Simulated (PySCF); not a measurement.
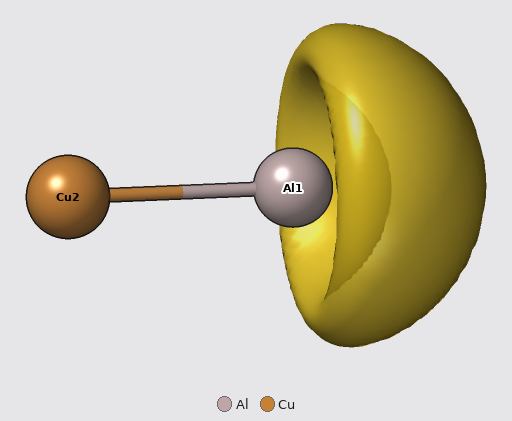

The picture shows: AlCu (charge +1, doublet). Isosurface of the electron localisation function at 0.85 (yellow), seen from one side. Core shells and regions of very low density are left out.

Level of theory: PBE0/def2-TZVPPD, non-relativistic Hamiltonian with scalar-relativistic core potentials where named, at a bond length of 2.458 Å (PySCF).

Q: Where are the electrons localised?

A: At this value the surface marks out one lobe on Al, pointing away from the bonds (non-bonding electrons).

Values along some short contacts:
Al–Cu (2.46 Å): the ELF peaks at about 0.75 between the atoms.
